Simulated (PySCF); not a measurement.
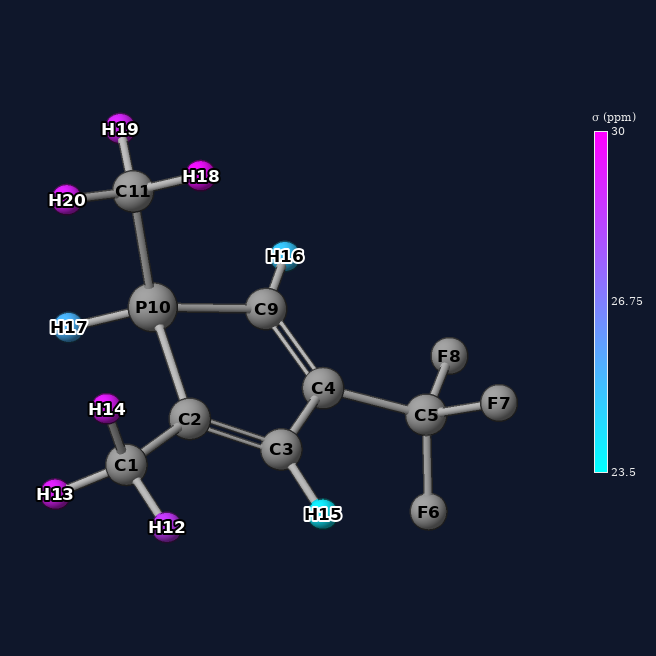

Atoms are coloured by their isotropic NMR shieldings (H only, the others grey). The species has charge +1 and is a spin singlet. The computed structure is the end point of a GFN2-xTB optimisation. No frequency run is at hand to confirm it as a minimum. Properties computed with GIAO PBE0/pcSseg-1 NMR shielding, non-relativistic, gas phase (PySCF 2.14.0).

List the isotropic NMR shieldings of the H atoms.

```csv
atom,σ (ppm)
H12,28.54
H13,29.19
H14,29.27
H15,23.98
H16,24.91
H17,25.39
H18,29.61
H19,29.01
H20,29.14
```

The geometry is semi-empirical. Around P such bond lengths and angles can be off by a tenth of an ångström or more and by several degrees, and values that hang on the shape move with them.

Run time: the PBE0/pcSseg-1 NMR shielding run behind this (20 atoms in its input) took 60 s of wall time on one thread of Arm Neoverse V2, with a peak memory of 1.1 GiB. The host was shared with other jobs, which can slow a run.
